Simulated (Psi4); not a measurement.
# PF$_{3}$: excited-state calculation

The run: excited-state calculation of PF$_{3}$. Method and program: TDDFT (PBE)/cc-pVDZ, RKS (Psi4 1.11).

The geometry comes from this level: GFN2-xTB.

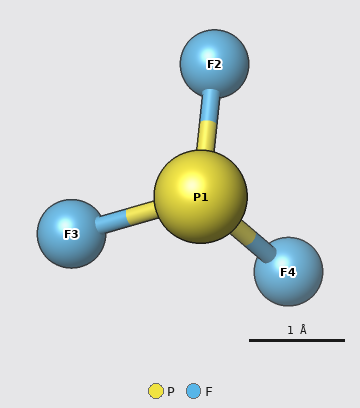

Fig. 1: The structure (ball-and-stick view, seen on its broad side; atoms are numbered from 1 in the order of the input).

## Input file (input.dat)
```python
memory 1.6 GB

molecule {
  0 1
  P     -0.004630     0.005090     0.642290
  F      1.349610    -0.029560    -0.203150
  F     -0.648490     1.180250    -0.228190
  F     -0.696500    -1.155780    -0.210950
  units angstrom
  symmetry c1
}

set globals {
  basis cc-pVDZ
  puream true
  scf_type cd
  dft_radial_points 99
  dft_spherical_points 590
  cholesky_tolerance 1e-05
  save_jk true
}

from psi4.driver.procrouting.response.scf_response import tdscf_excitations
e, wfn = energy("pbe", return_wfn=True)
states = tdscf_excitations(wfn, states=4, tda=False)
print_variables()
```

Launched with:
```bash
psi4 -i input.dat -o output.dat -n 1
```

## The program's output
```
Psi4 1.11 release

   => Loading Basis Set <=

    Name: CC-PVDZ
    Role: ORBITAL
    Keyword: BASIS

         ---------------------------------------------------------
                                   SCF
                              RKS Reference
                        1 Threads,   1525 MiB Core
         ---------------------------------------------------------

  ==> Geometry <==

    Molecular point group: c1
    Full point group: C1

    Geometry (in Angstrom), charge = 0, multiplicity = 1:

       Center              X                  Y                   Z               Mass
    ------------   -----------------  -----------------  -----------------  -----------------
         P           -0.003997550916     0.004397090040     0.554854020056    30.973761998420
         F            1.350242449084    -0.030252909960    -0.290585979944    18.998403162730
         F           -0.647857550916     1.179557090040    -0.315625979944    18.998403162730
         F           -0.695867550916    -1.156472909960    -0.298385979944    18.998403162730

  Running in c1 symmetry.

  Rotational constants: A =      0.25338  B =      0.25318  C =      0.16260 [cm^-1]
  Rotational constants: A =   7596.04982  B =   7590.17019  C =   4874.58808 [MHz]
  Nuclear repulsion =  189.190298219164447

  Charge       = 0
  Multiplicity = 1
  Electrons    = 42
  Nalpha       = 21
  Nbeta        = 21

  ==> Algorithm <==

  SCF Algorithm Type is CD.
  DIIS enabled.
  MOM disabled.
  Fractional occupation disabled.
  Guess Type is SAD.
  Energy threshold   = 1.00e-06
  Density threshold  = 1.00e-06
  Integral threshold = 1.00e-12

  ==> Primary Basis <==

  Basis Set: CC-PVDZ
    Blend: CC-PVDZ
    Number of shells: 26
    Number of basis functions: 60
    Number of Cartesian functions: 64
    Spherical Harmonics?: true
    Max angular momentum: 2

  ==> DFT Potential <==

   => LibXC <=

    Version 7.1.2

   => Composite Functional: PBE <=

    PBE GGA Exchange-Correlation Functional

    Deriv               =              1
    GGA                 =           TRUE
    Meta                =          FALSE

    Exchange Hybrid     =          FALSE
    MP2 Hybrid          =          FALSE

   => Exchange Functionals <=

    1.0000     XC_GGA_X_PBE

   => Correlation Functionals <=

    1.0000     XC_GGA_C_PBE

   => LibXC Density Thresholds  <==

    XC_GGA_C_PBE:  1.00E-12
    XC_GGA_X_PBE:  1.00E-15

   => Molecular Quadrature <=

    Radial Scheme          =       TREUTLER
    Pruning Scheme         =           NONE
    Nuclear Scheme         =       TREUTLER

    Blocking Scheme        =         OCTREE
    BS radius alpha        =              1
    Pruning alpha          =              1
    Radial Points          =             99
    Spherical Points       =            590
    Total Points           =         223740
    Total Blocks           =           1680
    Max Points             =            256
    Max Functions          =             60
    Weights Tolerance      =       1.00E-15

  ==> Integral Setup <==

  ==> CDJK: Cholesky-decomposed J/K Matrices <==

    J tasked:                     Yes
    K tasked:                      No
    wK tasked:                     No
    Integrals threads:              1
    Memory [MiB]:                 804
    Algorithm:                   Core
    Integral Cache:              NONE
    Schwarz Cutoff:             1E-12
    Cholesky tolerance:      1.00E-05
    No. Cholesky vectors:         370

  Cached 100.0% of DFT collocation blocks in 0.332 [GiB].

  Minimum eigenvalue in the overlap matrix is 3.4375984854E-02.
  Reciprocal condition number of the overlap matrix is 1.1219527621E-02.
    Using symmetric orthogonalization.

  ==> Pre-Iterations <==

  SCF Guess: Superposition of Atomic Densities via on-the-fly atomic UHF (no occupation information).

   -------------------------
    Irrep   Nso     Nmo
   -------------------------
     A         60      60
   -------------------------
    Total      60      60
   -------------------------

  ==> Iterations <==

                        Total Energy        Delta E     RMS |[F,P]|

   @RKS iter SAD:  -640.29932452925254   -6.40299e+02   0.00000e+00
   @RKS iter   1:  -640.43769113013730   -1.38367e-01   8.96019e-03 ADIIS/DIIS
   @RKS iter   2:  -640.16548800587702    2.72203e-01   1.74713e-02 ADIIS/DIIS
   @RKS iter   3:  -640.52654759971779   -3.61060e-01   8.50257e-04 ADIIS/DIIS
   @RKS iter   4:  -640.52786022585906   -1.31263e-03   1.80530e-04 ADIIS/DIIS
   @RKS iter   5:  -640.52790785083596   -4.76250e-05   4.02007e-05 DIIS
   @RKS iter   6:  -640.52790928834622   -1.43751e-06   2.60685e-05 DIIS
   @RKS iter   7:  -640.52791013304466   -8.44698e-07   1.62537e-06 DIIS
   @RKS iter   8:  -640.52791013618594   -3.14128e-09   1.63406e-07 DIIS
  Energy and wave function converged.

  ==> Post-Iterations <==

   Electrons on quadrature grid:
      Ntotal   =   42.0000007760 ; deviation = 7.760e-07

    Orbital Energies [Eh]
    ---------------------

    Doubly Occupied:

       1A    -76.477859     2A    -24.293858     3A    -24.293574
       4A    -24.293448     5A     -6.450743     6A     -4.670480
       7A     -4.670472     8A     -4.662685     9A     -1.161110
      10A     -1.105427    11A     -1.105031    12A     -0.597474
      13A     -0.479732    14A     -0.479596    15A     -0.448525
      16A     -0.402451    17A     -0.402339    18A     -0.360762
      19A     -0.360550    20A     -0.349133    21A     -0.287847

    Virtual:

      22A     -0.040860    23A     -0.040729    24A      0.096764
      25A      0.318124    26A      0.344552    27A      0.356341
      28A      0.356450    29A      0.446122    30A      0.446245
      31A      0.470344    32A      0.684848    33A      0.685280
      34A      1.061020    35A      1.061143    36A      1.065563
      37A      1.139757    38A      1.139901    39A      1.204175
      40A      1.205551    41A      1.316131    42A      1.316254
      43A      1.995575    44A      1.995736    45A      2.331266
      46A      3.383764    47A      3.403195    48A      3.403399
      49A      3.422547    50A      3.422892    51A      3.423278
      52A      3.425666    53A      3.430371    54A      3.430659
      55A      3.558658    56A      3.558710    57A      3.593889
      58A      3.688786    59A      3.816991    60A      3.817409

    Final Occupation by Irrep:
              A
    DOCC [    21 ]
    NA   [    21 ]
    NB   [    21 ]

  @RKS Final Energy:  -640.52791013618594

   => Energetics <=

    Nuclear Repulsion Energy =            189.1902982191644469
    One-Electron Energy =               -1266.1455082574379958
    Two-Electron Energy =                 490.7174732299713469
    DFT Exchange-Correlation Energy =     -54.2901733278838492
    Empirical Dispersion Energy =           0.0000000000000000
    VV10 Nonlocal Energy =                  0.0000000000000000
    Total Energy =                       -640.5279101361859375

Computation Completed

Properties will be evaluated at   0.000000,   0.000000,   0.000000 [a0]

Properties computed using the SCF density matrix

 Multipole Moments:

 ------------------------------------------------------------------------------------
     Multipole            Electronic (a.u.)      Nuclear  (a.u.)        Total (a.u.)
 ------------------------------------------------------------------------------------

 L = 1.  Multiply by 2.5417464519 to convert [e a0] to [Debye]
 Dipole X            :          0.0004820           -0.0024701           -0.0019882
 Dipole Y            :          0.0021857            0.0027170            0.0049027
 Dipole Z            :          0.2061607            0.3428508            0.5490116
 Magnitude           :                                                    0.5490371

 ------------------------------------------------------------------------------------

	total time  =          6 seconds =       0.10 minutes

******************************************************************************************
**********                               WARNING                                **********
**********       The names of excited state variables changed between 1.5       **********
**********     and 1.6. For a quick solution, remove the symmetry specifier     **********
**********   from the variable name. For full details, see 'Notes on Psivars'   **********
**********                        in the documentation.                         **********
******************************************************************************************

         ---------------------------------------------------------
                         TDSCF excitation energies
         ---------------------------------------------------------

  ==> Options <==

     Residual threshold  : 1.0000e-04
     Initial guess       : denominators
     Reference           : RHF
     Solver type         : RPA (Hamiltonian)

  ==> Requested Excitations <==

      4 singlet states with A symmetry

  ==> Seeking the lowest 4 singlet states with A symmetry

                        Generalized Hamiltonian Solver

  ==> Options <==

    Max number of iterations        = 60
    Eigenvector tolerance           = 1.0000e-04
    Max number of expansion vectors = 800

  => Iterations <=
                              Max[D[value]]     Max[|R|]   # vectors
  HamiltonianSolver iter   1:   3.24746e-01  1.47458e-01     16
  HamiltonianSolver iter   2:   8.98912e-03  5.94502e-02     20
  HamiltonianSolver iter   3:   7.03697e-04  3.05582e-02     28
  HamiltonianSolver iter   4:   1.12277e-04  1.61188e-02     36
  HamiltonianSolver iter   5:   2.96288e-05  7.66488e-03     44
  HamiltonianSolver iter   6:   5.03686e-06  2.36412e-03     52
  HamiltonianSolver iter   7:   5.76890e-07  6.46638e-04     60
  HamiltonianSolver iter   8:   3.92083e-08  1.91331e-04     66
  HamiltonianSolver iter   9:   2.65315e-09  5.17940e-05     68      Converged

******************************************************************************************
**********                               WARNING                                **********
**********  Length-gauge rotatory strengths are **NOT** gauge-origin invariant  **********
******************************************************************************************

                                    Excitation Energy         Total Energy        Oscillator Strength             Rotatory Strength
     #   Sym: GS->ES (Trans)        au              eV              au          au (length)    au (velocity)    au (length)    au (velocity)
    ---- -------------------- --------------- --------------- --------------- --------------- --------------- --------------- ---------------
     1        A->A (1 A)       0.28894         7.86257        -640.23897       0.0984          0.0955          0.0001          0.0000
     2        A->A (1 A)       0.28902         7.86451        -640.23889       0.0981          0.0952         -0.0001         -0.0000
     3        A->A (1 A)       0.32175         8.75524        -640.20616       0.0001          0.0002          0.0000          0.0000
     4        A->A (1 A)       0.32294         8.78756        -640.20497       0.0410          0.0532         -0.0003          0.0001

Contributing excitations and de-excitations
Only contributions with abs(coeff) > 1.00e-01 will be printed:

Excited State    1 (1 A):   0.28894 au   157.69 nm f = 0.0984
  Sums of squares: Xssq =  1.008029e+00; Yssq =  8.028699e-03; Xssq - Yssq =  1.000000e+00
     15a  ->  22a     0.114360 ( 1.308%)
     20a  ->  23a     0.307749 ( 9.471%)
     21a  ->  22a    -0.927822 (86.085%)
     21a  ->  23a    -0.111843 ( 1.251%)

Excited State    2 (1 A):   0.28902 au   157.65 nm f = 0.0981
  Sums of squares: Xssq =  1.007998e+00; Yssq =  7.998314e-03; Xssq - Yssq =  1.000000e+00
     15a  ->  23a    -0.114111 ( 1.302%)
     20a  ->  22a     0.308743 ( 9.532%)
     21a  ->  22a    -0.111752 ( 1.249%)
     21a  ->  23a     0.927444 (86.015%)

Excited State    3 (1 A):   0.32175 au   141.61 nm f = 0.0001
  Sums of squares: Xssq =  1.000049e+00; Yssq =  4.864284e-05; Xssq - Yssq =  1.000000e+00
     18a  ->  22a    -0.676494 (45.764%)
     19a  ->  22a     0.111370 ( 1.240%)
     19a  ->  23a     0.719127 (51.714%)

Excited State    4 (1 A):   0.32294 au   141.09 nm f = 0.0410
  Sums of squares: Xssq =  1.002359e+00; Yssq =  2.358698e-03; Xssq - Yssq =  1.000000e+00
     16a  ->  22a    -0.152756 ( 2.333%)
     17a  ->  23a     0.151723 ( 2.302%)
     18a  ->  22a    -0.217964 ( 4.751%)
     18a  ->  23a    -0.229291 ( 5.257%)
     19a  ->  22a     0.245407 ( 6.022%)
     19a  ->  23a    -0.171030 ( 2.925%)
     20a  ->  22a     0.813751 (66.219%)
     20a  ->  23a    -0.152443 ( 2.324%)
     21a  ->  23a    -0.218291 ( 4.765%)

******************************************************************************************
**********                               WARNING                                **********
**********       The names of excited state variables changed between 1.5       **********
**********     and 1.6. For a quick solution, remove the symmetry specifier     **********
**********   from the variable name. For full details, see 'Notes on Psivars'   **********
**********                        in the documentation.                         **********
******************************************************************************************

  Variable Map:
  ----------------------------------------------------------------------------
  "CURRENT ENERGY"              =>    -640.527910136186
  "CURRENT REFERENCE ENERGY"    =>    -640.527910136186
  "DD SOLVATION ENERGY"         =>       0.000000000000
  "DFT FUNCTIONAL TOTAL ENERGY" =>    -640.527910136186
  "DFT TOTAL ENERGY"            =>    -640.527910136186
  "DFT VV10 ENERGY"             =>       0.000000000000
  "DFT XC ENERGY"               =>     -54.290173327884
  "GRID ELECTRONS ALPHA"        =>      21.000000388009
  "GRID ELECTRONS BETA"         =>      21.000000388009
  "GRID ELECTRONS TOTAL"        =>      42.000000776018
  "NUCLEAR REPULSION ENERGY"    =>     189.190298219164
  "ONE-ELECTRON ENERGY"         =>   -1266.145508257438
  "PCM POLARIZATION ENERGY"     =>       0.000000000000
  "PE ENERGY"                   =>       0.000000000000
  "SCF ITERATION ENERGY"        =>    -640.527910136186
  "SCF ITERATIONS"              =>       8.000000000000
  "SCF TOTAL ENERGY"            =>    -640.527910136186
  "TWO-ELECTRON ENERGY"         =>     490.717473229971
  "XC GRID RADIAL POINTS"       =>      99.000000000000
  "XC GRID SPHERICAL POINTS"    =>     590.000000000000
  "XC GRID TOTAL POINTS"        =>  223740.000000000000

  Array Variable Map:
  ----------------------------------------------------------------------------
  "CURRENT DIPOLE"              =>      -0.001988178493 ... 0.549011570711 1 by 3
  "SCF DIPOLE"                  =>      -0.001988178493 ... 0.549011570711 1 by 3
  "SCF TOTAL ENERGIES"          =>    -640.299324529253 ... -640.527910136186 1 by 9

    Psi4 run time: 0:00:21.44
```

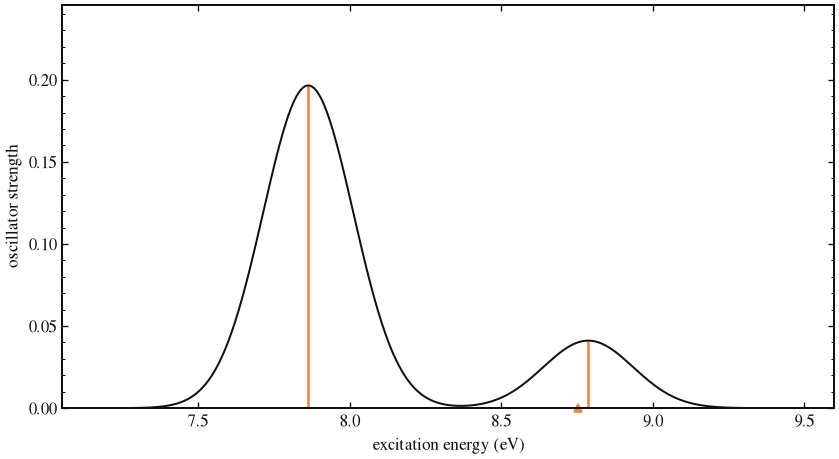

Fig. 2: Computed excitations as sticks (degenerate states added up, dark ones marked on the axis), with a Gaussian envelope of 0.35 eV full width at half maximum, scaled to the tallest. Of the 4 states the lowest lies at 7.86 eV (f = 0.098); the strongest line is at 7.86 eV, or 158 nm (f = 0.197, summed over 2 states that lie within 0.004 eV).

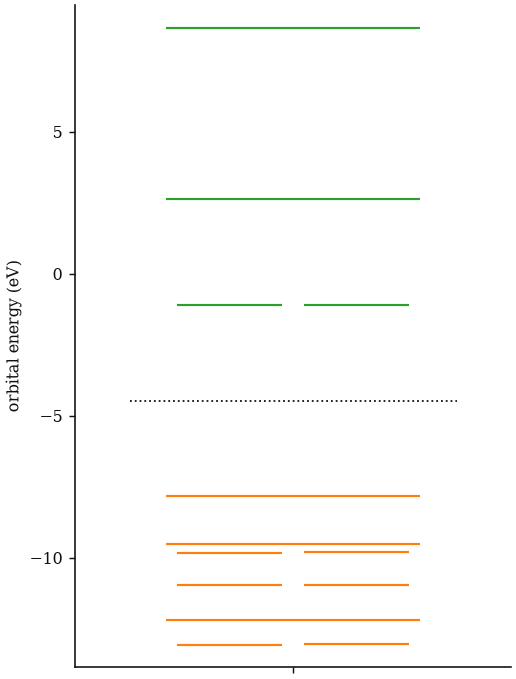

Fig. 3: Orbital energies near the frontier; the dotted line parts filled from empty levels, and levels within 0.02 eV of each other stand side by side. Highest filled −7.83 eV, lowest empty −1.11 eV, 6.72 eV apart.

## Key numbers

- outcome: converged
- total energy: −640.527910 hartree
- basis functions: 60
- HOMO: −7.83 eV
- LUMO: −1.11 eV
- dipole moment: 1.40 D
- lowest excitation: 7.86 eV
- hardware: 1 thread of Intel Xeon (Sapphire Rapids), 16 GiB of memory available, shared host
- wall time: 23 s
- peak memory: 0.68 GiB
